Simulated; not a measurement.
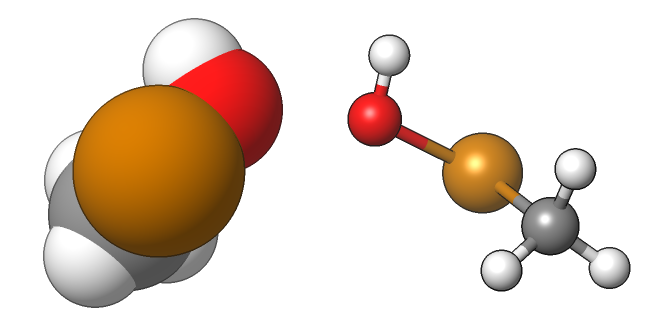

Both panels show the same species. Colours: carbon grey, tellurium orange, oxygen red, hydrogen white.

The geometry was computed by an optimisation with PBE0-D4/def2-TZVP. No frequency run is at hand to confirm it as a minimum.

### Count the atoms of each element.

CH4OTe, 7 atoms: 1 carbon, 4 hydrogen, 1 oxygen and 1 tellurium.

### Describe its rings.

It has no ring.

### How many bonds of each kind are drawn?

3 C–H, 1 C–Te, 1 O–Te, 1 O–H.

The PBE0-D4/def2-TZVP relaxation behind this (7 atoms in its input) needed 16 s of wall time on 2 threads of Arm Neoverse V2. The host was shared with other jobs. The program was a development build.
